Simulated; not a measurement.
# How the lattice of Na₃P takes up heat

Na₃P (space group Pm3̄m, No. 221), a = 5.462 Å. The phonons behind the curve were computed with PBEsol by density-functional perturbation theory on 2 × 2 × 2 wavevectors (a plane-wave cutoff of 420 eV and 10 × 10 × 10 k-points), at the computed lattice constants.

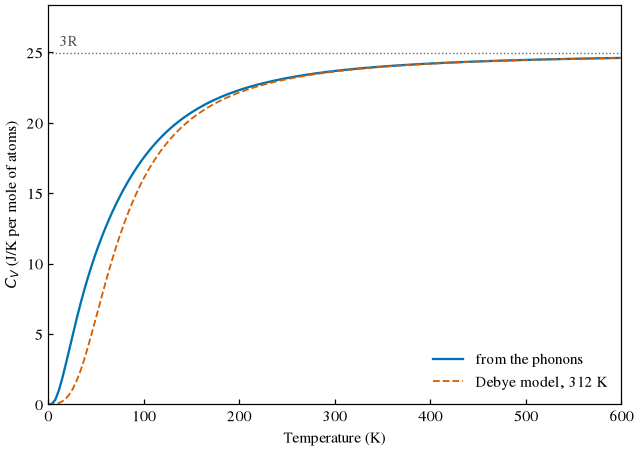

At 300 K the heat capacity is 23.7 J/K per mole of atoms, 95 % of the classical 3R = 24.9. Half of 3R is reached at 60 K and 90 % at 206 K. The highest phonon frequency is 313 cm⁻¹, which corresponds to 451 K: far below that temperature the stiffest modes are hardly excited. The dashed line is a Debye model with 312 K, taken from the second moment of the spectrum. It departs most near 41 K, where it is 4.9 J/K lower than the sum over the computed modes. All of this is harmonic, at constant volume.

The structure was drawn up for calculations; no measured crystal of this kind stands behind it.

Measured cost: 3.3 min on 4 threads of Arm Neoverse V2, shared host (DFPT phonons, PBEsol, Na3P, 4 atoms, k-mesh 10×10×10, cutoff 420 eV, q-mesh 2×2×2).
